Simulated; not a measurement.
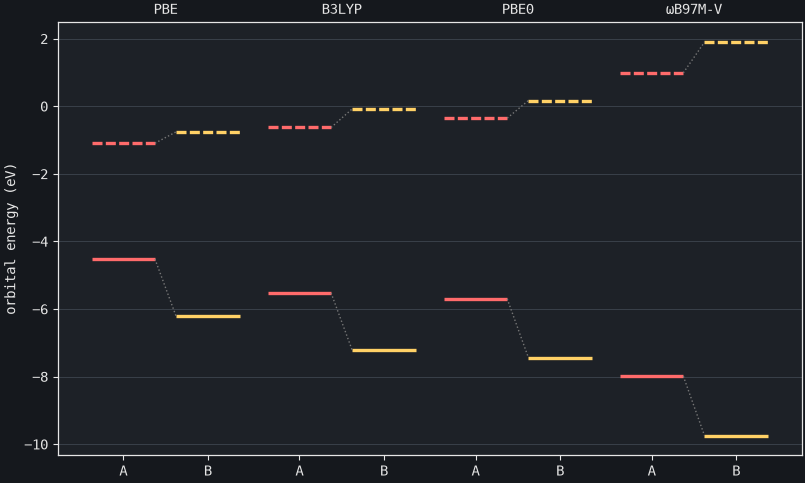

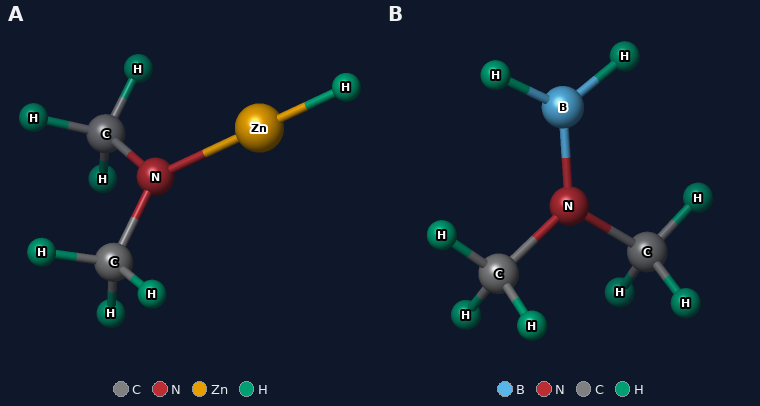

One change: A, C₂H₇NZn (SMILES C[N](C)[ZnH]), becomes B, C₂H₈BN (SMILES BN(C)C). ZnH on N is replaced by BH₂. HOMO (solid) and LUMO (dashed) computed in def2-TZVPP at PBE0-D4/def2-TZVP geometries, both minima by their frequencies, gas phase. Empty levels above zero depend strongly on the basis.

> What does the change do to HOMO and LUMO?

PBE: the HOMO falls by 1.70 eV, the LUMO rises by 0.34 eV, and the separation goes from 3.43 to 5.46 eV. B3LYP: the HOMO falls by 1.70 eV, the LUMO rises by 0.55 eV, and the separation goes from 4.90 to 7.15 eV. PBE0: the HOMO falls by 1.74 eV, the LUMO rises by 0.52 eV, and the separation goes from 5.35 to 7.60 eV. ωB97M-V: the HOMO falls by 1.76 eV, the LUMO rises by 0.91 eV, and the separation goes from 8.98 to 11.64 eV.

> Do the functionals agree on the effect?

They agree on the direction for both levels; the HOMO shift lies between −1.76 and −1.70 eV and the LUMO shift between 0.34 and 0.91 eV, while the separations themselves differ by up to 6.2 eV between functionals.
